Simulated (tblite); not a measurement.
## Geometry relaxation, with input and output: C2H6F4O3Si3

The run: geometry relaxation of C2H6F4O3Si3, SMILES C[Si@@]1(F)O[Si](F)(F)O[Si@@](C)(F)O1. Method and program: GFN2-xTB geometry optimisation, gas phase (tblite 0.8.0).

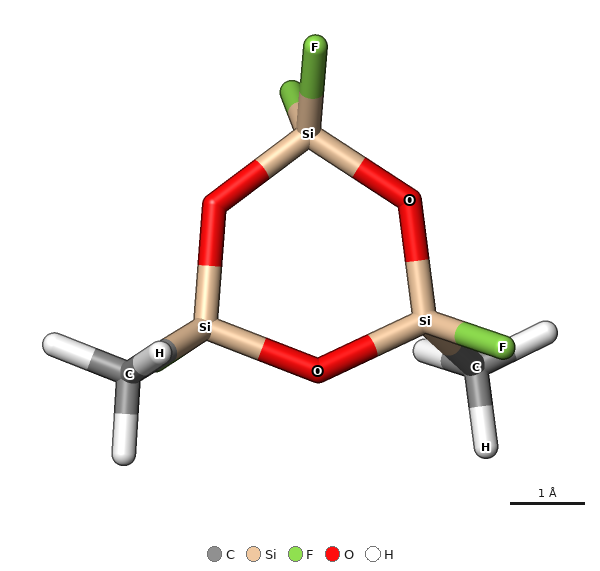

The structure as given in the input (stick view, seen at a tilt). Bond lengths as drawn: C–H 1.08 to 1.10 Å, C–Si 1.84 to 1.85 Å, F–Si 1.60 to 1.62 Å and O–Si 1.65 to 1.67 Å.

Input
```
{"job": {"xc": "GFN2-xTB", "basis": "xTB", "kind": "relax"}, "charge": 0, "multiplicity": 1}
C      2.185600    -1.698300    -1.098200
Si     1.305800    -0.898300     0.318000
F      1.702000    -1.717300     1.659400
O     -0.346500    -0.927400     0.177600
Si    -1.451700     0.258200    -0.144500
C     -3.050100     0.060200     0.750500
F     -1.754300     0.186800    -1.727400
O     -0.695800     1.714600     0.142000
Si     0.908000     2.070500     0.289800
F      1.104100     3.074700     1.519500
F      1.422500     2.739500    -1.067000
O      1.743200     0.676200     0.563500
H      1.943100    -1.179700    -2.025700
H      1.881000    -2.742500    -1.211900
H      3.259200    -1.664400    -0.959300
H     -3.518500    -0.897700     0.531200
H     -2.892400     0.104700     1.839400
H     -3.754000     0.846300     0.486500
```

The first line tells a small driver script what to run in tblite; the rest is the geometry in Å.

Machine: 1 CPU thread, shared host.

Run as:
```bash
OMP_NUM_THREADS=1 python <driver script> task.json out
```

The program's output
```
step      E/eV     max force
  0   -1203.47534    1.539
  1   -1203.59815    0.735
  2   -1203.65098    0.424
  3   -1203.67490    0.391
  4   -1203.69315    0.343
  5   -1203.71006    0.307
  6   -1203.72380    0.321
  7   -1203.73360    0.191
  8   -1203.73989    0.173
  9   -1203.74444    0.175
 10   -1203.74790    0.149
 11   -1203.75102    0.101
 12   -1203.75373    0.108
 13   -1203.75536    0.093
 14   -1203.75614    0.083
 15   -1203.75679    0.083
 16   -1203.75782    0.085
 17   -1203.75916    0.091
 18   -1203.76027    0.070
 19   -1203.76085    0.048
 20   -1203.76123    0.049
 21   -1203.76172    0.063
 22   -1203.76236    0.066
 23   -1203.76287    0.046
 24   -1203.76313    0.033
 25   -1203.76313    0.033
 26   -1203.76322    0.032
 27   -1203.76368    0.021
 28   -1203.76374    0.020
 29   -1203.76390    0.028
 30   -1203.76403    0.029
 31   -1203.76421    0.032
 32   -1203.76437    0.032
 33   -1203.76454    0.033
 34   -1203.76472    0.027
 35   -1203.76496    0.034
 36   -1203.76526    0.037
 37   -1203.76561    0.040
 38   -1203.76597    0.040
 39   -1203.76636    0.045
 40   -1203.76686    0.060
 41   -1203.76758    0.060
 42   -1203.76837    0.064
 43   -1203.76900    0.053
 44   -1203.76949    0.046
 45   -1203.76992    0.042
 46   -1203.77032    0.042
 47   -1203.77074    0.048
 48   -1203.77110    0.040
 49   -1203.77139    0.044
 50   -1203.77166    0.039
 51   -1203.77195    0.047
 52   -1203.77219    0.045
 53   -1203.77231    0.030
 54   -1203.77240    0.023
 55   -1203.77245    0.015
 56   -1203.77252    0.018
 57   -1203.77259    0.021
 58   -1203.77268    0.023
 59   -1203.77277    0.023
 60   -1203.77287    0.026
 61   -1203.77297    0.024
 62   -1203.77304    0.021
 63   -1203.77310    0.018
 64   -1203.77316    0.022
 65   -1203.77324    0.026
 66   -1203.77334    0.027
 67   -1203.77345    0.027
 68   -1203.77354    0.022
 69   -1203.77360    0.021
 70   -1203.77365    0.016
 71   -1203.77370    0.016
 72   -1203.77375    0.019
 73   -1203.77381    0.020
 74   -1203.77385    0.022
 75   -1203.77389    0.020
 76   -1203.77394    0.020
 77   -1203.77400    0.021
 78   -1203.77406    0.022
 79   -1203.77412    0.022
 80   -1203.77417    0.016
 81   -1203.77421    0.015
 82   -1203.77425    0.014
 83   -1203.77428    0.014
 84   -1203.77430    0.013
 85   -1203.77433    0.013
 86   -1203.77437    0.013
 87   -1203.77441    0.011
 88   -1203.77444    0.011
 89   -1203.77446    0.010
 90   -1203.77448    0.011
 91   -1203.77450    0.013
 92   -1203.77454    0.014
 93   -1203.77456    0.012
 94   -1203.77457    0.012
 95   -1203.77459    0.012
 96   -1203.77462    0.016
 97   -1203.77466    0.018
 98   -1203.77472    0.018
 99   -1203.77477    0.015
100   -1203.77481    0.014
101   -1203.77485    0.016
102   -1203.77489    0.015
103   -1203.77494    0.011
104   -1203.77496    0.010
105   -1203.77498    0.010
106   -1203.77501    0.011
107   -1203.77505    0.013
108   -1203.77508    0.011
109   -1203.77510    0.008
110   -1203.77511    0.007
111   -1203.77512    0.008
112   -1203.77513    0.009
113   -1203.77514    0.007
114   -1203.77515    0.006
115   -1203.77515    0.006
116   -1203.77516    0.005
117   -1203.77516    0.005
118   -1203.77517    0.005
119   -1203.77517    0.005
120   -1203.77517    0.005
```

Trajectory as extended XYZ (Å, eV, eV/Å), 12 frames, from step=0 to step=120
```
18
Properties=species:S:1:pos:R:3:forces:R:3 step=0 energy=-1203.47534
C     2.1856   -1.6983   -1.0982   -0.0480  -0.1990  -0.6970
Si    1.3058   -0.8983    0.3180   -0.8550   0.4370   0.8230
F     1.7020   -1.7173    1.6594   -0.3650   0.5270  -0.3140
O    -0.3465   -0.9274    0.1776    0.3600   0.6310  -0.0760
Si   -1.4517    0.2582   -0.1445    1.5160   0.1420  -0.2270
C    -3.0501    0.0602    0.7505   -0.4950  -0.0460   1.0250
F    -1.7543    0.1868   -1.7274    0.2950   0.0600   0.1750
O    -0.6958    1.7146    0.1420    0.9690  -0.3790  -0.0980
Si    0.9080    2.0705    0.2898   -0.6790  -1.2400   0.2050
F     1.1041    3.0747    1.5195   -0.0840  -0.5210  -0.6790
F     1.4225    2.7395   -1.0670   -0.1370  -0.2090   0.5810
O     1.7432    0.6762    0.5635   -0.7900   0.6800  -0.2880
H     1.9431   -1.1797   -2.0257    0.1340  -0.1380  -0.0310
H     1.8810   -2.7425   -1.2119    0.1210   0.2590   0.0450
H     3.2592   -1.6644   -0.9593    0.0450  -0.0450  -0.0230
H    -3.5185   -0.8977    0.5312    0.1070   0.1290  -0.0310
H    -2.8924    0.1047    1.8394   -0.1830  -0.0160  -0.3940
H    -3.7540    0.8463    0.4865    0.0900  -0.0740   0.0040
18
Properties=species:S:1:pos:R:3:forces:R:3 step=10 energy=-1203.74790
C     2.1770   -1.6786   -1.1384   -0.0400   0.0390   0.1090
Si    1.2802   -0.8780    0.3076    0.0150   0.0080  -0.0440
F     1.5943   -1.5983    1.7020   -0.0650   0.0380   0.0250
O    -0.3382   -0.9207    0.1755    0.0070   0.0350  -0.0320
Si   -1.4136    0.2523   -0.1328   -0.0370  -0.0020   0.0200
C    -3.0321    0.0661    0.7999    0.1090   0.0080  -0.1010
F    -1.6447    0.1994   -1.7236    0.0550  -0.0230   0.0370
O    -0.6948    1.6939    0.1163    0.0540  -0.0840   0.0250
Si    0.8681    1.9894    0.2842    0.0430   0.0900  -0.0030
F     1.0738    3.0027    1.4773   -0.0400  -0.0120   0.0760
F     1.4173    2.7057   -1.0179    0.0020  -0.0380  -0.0350
O     1.7287    0.6710    0.5593   -0.1020  -0.0440  -0.0940
H     1.9694   -1.1938   -2.0895    0.0090  -0.0310   0.0610
H     1.8773   -2.7201   -1.2127    0.0310   0.0240  -0.0620
H     3.2506   -1.6541   -0.9690   -0.0490   0.0000  -0.0500
H    -3.4776   -0.8869    0.5318   -0.0280   0.0300   0.0670
H    -2.9268    0.1053    1.8794    0.0220  -0.0050  -0.0470
H    -3.7175    0.8511    0.4939    0.0150  -0.0340   0.0480
18
Properties=species:S:1:pos:R:3:forces:R:3 step=21 energy=-1203.76172
C     2.1720   -1.6821   -1.1303   -0.0010  -0.0080  -0.0080
Si    1.2707   -0.8826    0.3086   -0.0250  -0.0540   0.0130
F     1.5351   -1.5536    1.7382    0.0070   0.0090   0.0040
O    -0.3439   -0.9327    0.1588    0.0120   0.0180  -0.0050
Si   -1.4081    0.2478   -0.1466   -0.0020  -0.0410  -0.0240
C    -3.0155    0.0656    0.7959   -0.0140   0.0010   0.0250
F    -1.6002    0.1919   -1.7409   -0.0090   0.0160  -0.0230
O    -0.6936    1.6844    0.1286   -0.0220  -0.0100  -0.0290
Si    0.8669    1.9929    0.2817   -0.0120  -0.0180   0.0010
F     1.0480    2.9757    1.5041    0.0160   0.0110   0.0340
F     1.4149    2.7049   -1.0217   -0.0040   0.0550  -0.0300
O     1.7270    0.6679    0.5098    0.0100  -0.0150   0.0170
H     1.9515   -1.1785   -2.0691    0.0190  -0.0300   0.0270
H     1.8866   -2.7250   -1.2353   -0.0010   0.0410   0.0070
H     3.2469   -1.6490   -0.9760   -0.0240   0.0070  -0.0100
H    -3.4824   -0.8844    0.5555    0.0300   0.0250   0.0160
H    -2.8787    0.1104    1.8727   -0.0030   0.0020  -0.0420
H    -3.7060    0.8529    0.5095    0.0220  -0.0100   0.0260
18
Properties=species:S:1:pos:R:3:forces:R:3 step=32 energy=-1203.76437
C     2.1704   -1.6840   -1.1250    0.0050  -0.0070  -0.0090
Si    1.2645   -0.8844    0.3107    0.0190  -0.0230  -0.0100
F     1.5280   -1.5463    1.7445   -0.0110   0.0030  -0.0020
O    -0.3478   -0.9392    0.1453    0.0220   0.0180   0.0080
Si   -1.4090    0.2431   -0.1620    0.0000  -0.0070  -0.0200
C    -3.0058    0.0664    0.7976   -0.0060   0.0030   0.0100
F    -1.6047    0.1920   -1.7554   -0.0150  -0.0060  -0.0280
O    -0.6937    1.6807    0.1037   -0.0180   0.0120   0.0100
Si    0.8632    1.9942    0.2798   -0.0010  -0.0060   0.0010
F     1.0482    2.9575    1.5182   -0.0180   0.0040   0.0070
F     1.4048    2.7323   -1.0125    0.0150   0.0150   0.0050
O     1.7207    0.6672    0.5079    0.0070  -0.0150  -0.0140
H     1.9512   -1.1842   -2.0651    0.0000  -0.0040   0.0050
H     1.8852   -2.7260   -1.2295   -0.0010   0.0040   0.0100
H     3.2447   -1.6488   -0.9727   -0.0060   0.0010   0.0080
H    -3.4766   -0.8827    0.5661    0.0040   0.0000   0.0030
H    -2.8555    0.1130    1.8712    0.0080   0.0010   0.0060
H    -3.6965    0.8555    0.5204   -0.0060   0.0050   0.0080
18
Properties=species:S:1:pos:R:3:forces:R:3 step=43 energy=-1203.76900
C     2.1823   -1.7088   -1.1147    0.0170  -0.0210  -0.0070
Si    1.2582   -0.8720    0.2860    0.0340  -0.0180  -0.0360
F     1.4933   -1.5358    1.7245   -0.0190   0.0470   0.0050
O    -0.3484   -0.9212    0.0844    0.0120  -0.0300   0.0100
Si   -1.4229    0.2496   -0.2160    0.0150  -0.0020   0.0040
C    -2.9741    0.0778    0.8152   -0.0210  -0.0030   0.0030
F    -1.6750    0.1583   -1.7984    0.0100   0.0320  -0.0120
O    -0.7007    1.6915    0.0096    0.0280   0.0090   0.0010
Si    0.8425    2.0078    0.2818    0.0240   0.0030  -0.0070
F     0.9649    2.9007    1.5812   -0.0370  -0.0180  -0.0030
F     1.4347    2.8339   -0.9317    0.0000   0.0000  -0.0080
O     1.7146    0.6818    0.4662   -0.0400  -0.0180   0.0070
H     1.9758   -1.2440   -2.0748    0.0050   0.0020   0.0070
H     1.8952   -2.7528   -1.1824   -0.0140  -0.0180  -0.0100
H     3.2543   -1.6763   -0.9495    0.0100   0.0250   0.0040
H    -3.4575   -0.8694    0.6072   -0.0030  -0.0470   0.0070
H    -2.7646    0.1219    1.8788   -0.0140   0.0070   0.0250
H    -3.6816    0.8633    0.5757   -0.0060   0.0480   0.0100
18
Properties=species:S:1:pos:R:3:forces:R:3 step=54 energy=-1203.77240
C     2.1969   -1.7335   -1.1108    0.0090  -0.0060  -0.0020
Si    1.2525   -0.8702    0.2605   -0.0050   0.0010  -0.0020
F     1.4573   -1.4943    1.7218   -0.0030   0.0000   0.0010
O    -0.3506   -0.9222    0.0342   -0.0050  -0.0020  -0.0110
Si   -1.4297    0.2514   -0.2451   -0.0040   0.0000   0.0040
C    -2.9531    0.0866    0.8341   -0.0020  -0.0010  -0.0010
F    -1.7120    0.1643   -1.8228   -0.0090   0.0020   0.0090
O    -0.6990    1.6945   -0.0588   -0.0050  -0.0030   0.0060
Si    0.8302    2.0125    0.2773   -0.0060  -0.0030   0.0030
F     0.8785    2.8473    1.6201    0.0090  -0.0050   0.0080
F     1.4584    2.8982   -0.8734   -0.0060  -0.0060  -0.0070
O     1.7054    0.6854    0.4303    0.0050   0.0010  -0.0130
H     2.0007   -1.2895   -2.0826   -0.0050   0.0130  -0.0010
H     1.9129   -2.7793   -1.1622   -0.0050  -0.0110   0.0050
H     3.2666   -1.6912   -0.9347    0.0140   0.0120   0.0130
H    -3.4450   -0.8613    0.6437   -0.0020  -0.0040  -0.0010
H    -2.7141    0.1306    1.8924    0.0110   0.0040  -0.0020
H    -3.6645    0.8771    0.6192    0.0090   0.0090  -0.0090
18
Properties=species:S:1:pos:R:3:forces:R:3 step=65 energy=-1203.77324
C     2.2080   -1.7424   -1.1045    0.0080  -0.0030  -0.0070
Si    1.2472   -0.8697    0.2477   -0.0020  -0.0130  -0.0020
F     1.4346   -1.4768    1.7186   -0.0060  -0.0030   0.0030
O    -0.3524   -0.9257   -0.0007   -0.0020   0.0120  -0.0060
Si   -1.4339    0.2503   -0.2589   -0.0230  -0.0080   0.0100
C    -2.9423    0.0912    0.8409   -0.0140   0.0020   0.0110
F    -1.7451    0.1690   -1.8308    0.0090   0.0060   0.0010
O    -0.7032    1.6933   -0.0736   -0.0190  -0.0040  -0.0100
Si    0.8221    2.0117    0.2763   -0.0010  -0.0100  -0.0020
F     0.8606    2.8114    1.6406    0.0110   0.0130   0.0080
F     1.4519    2.9204   -0.8546   -0.0040   0.0120  -0.0070
O     1.7028    0.6859    0.4007    0.0190  -0.0070   0.0050
H     2.0161   -1.3045   -2.0802    0.0100  -0.0080   0.0000
H     1.9296   -2.7903   -1.1496    0.0080   0.0050   0.0000
H     3.2757   -1.6898   -0.9175    0.0020  -0.0010  -0.0010
H    -3.4446   -0.8538    0.6617    0.0070   0.0120  -0.0020
H    -2.6868    0.1384    1.8955   -0.0010   0.0010  -0.0070
H    -3.6489    0.8880    0.6318   -0.0010  -0.0070   0.0050
18
Properties=species:S:1:pos:R:3:forces:R:3 step=76 energy=-1203.77394
C     2.2236   -1.7491   -1.1011   -0.0020   0.0040   0.0050
Si    1.2426   -0.8729    0.2358   -0.0040  -0.0020  -0.0090
F     1.4093   -1.4727    1.7131    0.0020   0.0020  -0.0130
O    -0.3552   -0.9251   -0.0273    0.0000   0.0060   0.0020
Si   -1.4425    0.2510   -0.2636    0.0000  -0.0020   0.0040
C    -2.9437    0.0959    0.8482    0.0040   0.0010  -0.0040
F    -1.7615    0.1799   -1.8344   -0.0030   0.0070   0.0060
O    -0.7086    1.6922   -0.0730   -0.0090  -0.0040   0.0120
Si    0.8178    2.0077    0.2755    0.0010  -0.0060  -0.0060
F     0.8703    2.7955    1.6465   -0.0060   0.0050   0.0050
F     1.4330    2.9326   -0.8499    0.0130   0.0090  -0.0130
O     1.7029    0.6828    0.3822   -0.0080  -0.0110   0.0040
H     2.0403   -1.3183   -2.0815    0.0040  -0.0050   0.0000
H     1.9544   -2.7994   -1.1437    0.0050   0.0050   0.0050
H     3.2888   -1.6863   -0.9027   -0.0050  -0.0030   0.0050
H    -3.4518   -0.8466    0.6744    0.0070  -0.0030  -0.0020
H    -2.6790    0.1444    1.9003    0.0010  -0.0040   0.0020
H    -3.6494    0.8947    0.6446    0.0010   0.0020  -0.0010
18
Properties=species:S:1:pos:R:3:forces:R:3 step=87 energy=-1203.77441
C     2.2333   -1.7524   -1.0993   -0.0010   0.0020   0.0070
Si    1.2359   -0.8749    0.2241    0.0000   0.0060  -0.0040
F     1.3997   -1.4801    1.6997   -0.0040   0.0070  -0.0080
O    -0.3613   -0.9241   -0.0426    0.0040   0.0100  -0.0010
Si   -1.4483    0.2561   -0.2610    0.0080   0.0050  -0.0030
C    -2.9464    0.0957    0.8533    0.0050  -0.0010  -0.0080
F    -1.7732    0.2010   -1.8312   -0.0030   0.0050   0.0040
O    -0.7147    1.6957   -0.0570    0.0050  -0.0030  -0.0020
Si    0.8165    2.0087    0.2731   -0.0010  -0.0090   0.0020
F     0.8801    2.7993    1.6423    0.0010   0.0000  -0.0030
F     1.4293    2.9294   -0.8579   -0.0020  -0.0030  -0.0020
O     1.6972    0.6801    0.3742   -0.0050  -0.0050   0.0060
H     2.0635   -1.3324   -2.0863   -0.0090   0.0050   0.0010
H     1.9720   -2.8047   -1.1359    0.0020  -0.0030   0.0020
H     3.2948   -1.6809   -0.8850    0.0040  -0.0060   0.0020
H    -3.4531   -0.8465    0.6761   -0.0010  -0.0110   0.0030
H    -2.6813    0.1420    1.9052    0.0030  -0.0070   0.0050
H    -3.6526    0.8944    0.6517   -0.0060   0.0060   0.0000
18
Properties=species:S:1:pos:R:3:forces:R:3 step=98 energy=-1203.77472
C     2.2403   -1.7589   -1.0931   -0.0010   0.0080   0.0010
Si    1.2317   -0.8722    0.2151   -0.0030   0.0040   0.0030
F     1.3806   -1.4785    1.6918   -0.0100   0.0020   0.0020
O    -0.3623   -0.9141   -0.0704    0.0020  -0.0040  -0.0030
Si   -1.4537    0.2660   -0.2669    0.0140   0.0000  -0.0010
C    -2.9423    0.0907    0.8581    0.0040   0.0040  -0.0070
F    -1.7962    0.2267   -1.8337    0.0040   0.0010   0.0050
O    -0.7172    1.7033   -0.0570    0.0100  -0.0090   0.0000
Si    0.8158    2.0103    0.2715   -0.0020  -0.0020   0.0030
F     0.8821    2.7991    1.6415    0.0020   0.0060  -0.0020
F     1.4298    2.9282   -0.8612   -0.0020   0.0000   0.0010
O     1.6954    0.6811    0.3741   -0.0110  -0.0030  -0.0080
H     2.0762   -1.3473   -2.0843   -0.0110   0.0050  -0.0140
H     1.9814   -2.8120   -1.1226    0.0000   0.0010   0.0040
H     3.3003   -1.6831   -0.8735    0.0040  -0.0060   0.0090
H    -3.4470   -0.8525    0.6788    0.0040  -0.0080   0.0000
H    -2.6708    0.1315    1.9086    0.0070  -0.0070   0.0040
H    -3.6529    0.8878    0.6665   -0.0120   0.0080   0.0010
18
Properties=species:S:1:pos:R:3:forces:R:3 step=109 energy=-1203.77510
C     2.2448   -1.7631   -1.0851   -0.0010   0.0000  -0.0030
Si    1.2230   -0.8694    0.2074    0.0000  -0.0020   0.0020
F     1.3400   -1.4728    1.6885    0.0020   0.0000   0.0030
O    -0.3653   -0.9078   -0.1071    0.0010   0.0040   0.0010
Si   -1.4570    0.2764   -0.2741    0.0020   0.0040   0.0000
C    -2.9343    0.0819    0.8628    0.0010  -0.0010  -0.0010
F    -1.8157    0.2595   -1.8373    0.0050   0.0010   0.0000
O    -0.7168    1.7095   -0.0502    0.0000   0.0030   0.0010
Si    0.8179    2.0141    0.2703   -0.0010   0.0000  -0.0030
F     0.8940    2.8102    1.6355    0.0000  -0.0040  -0.0020
F     1.4311    2.9258   -0.8680   -0.0020   0.0010  -0.0010
O     1.6922    0.6813    0.3715   -0.0050  -0.0010   0.0000
H     2.0849   -1.3611   -2.0812   -0.0030   0.0030  -0.0050
H     1.9875   -2.8167   -1.1063    0.0020  -0.0030   0.0000
H     3.3033   -1.6843   -0.8593   -0.0020   0.0000   0.0070
H    -3.4315   -0.8642    0.6770   -0.0040   0.0010   0.0020
H    -2.6533    0.1117    1.9114    0.0070  -0.0030  -0.0020
H    -3.6536    0.8754    0.6876   -0.0020  -0.0030  -0.0010
18
Properties=species:S:1:pos:R:3:forces:R:3 step=120 energy=-1203.77517
C     2.2441   -1.7641   -1.0831    0.0020  -0.0010  -0.0030
Si    1.2200   -0.8698    0.2070    0.0010  -0.0020  -0.0010
F     1.3339   -1.4719    1.6889    0.0000   0.0000   0.0010
O    -0.3673   -0.9058   -0.1118   -0.0010   0.0000   0.0010
Si   -1.4578    0.2798   -0.2764   -0.0030   0.0000  -0.0010
C    -2.9325    0.0796    0.8629    0.0000   0.0000   0.0020
F    -1.8144    0.2675   -1.8400    0.0000   0.0000  -0.0030
O    -0.7180    1.7123   -0.0484   -0.0010   0.0010   0.0000
Si    0.8179    2.0147    0.2688    0.0000   0.0010   0.0000
F     0.8979    2.8104    1.6338   -0.0010   0.0000   0.0000
F     1.4298    2.9255   -0.8708   -0.0010  -0.0010   0.0000
O     1.6901    0.6806    0.3703    0.0010   0.0010  -0.0010
H     2.0859   -1.3627   -2.0798    0.0000   0.0020   0.0010
H     1.9892   -2.8183   -1.1048   -0.0010   0.0000   0.0030
H     3.3018   -1.6833   -0.8539    0.0010   0.0000   0.0000
H    -3.4296   -0.8667    0.6772    0.0010   0.0040  -0.0020
H    -2.6457    0.1062    1.9100   -0.0010   0.0000   0.0000
H    -3.6541    0.8724    0.6936    0.0020  -0.0030   0.0010
```

Results in brief

| quantity | value |
| --- | --- |
| outcome | converged |
| total energy | −1203.7752 eV |
| wall time | 1.4 s |
| peak memory | 0.2 GiB |

Hardware used: one thread of Arm Neoverse V1. The machine was shared with other jobs.
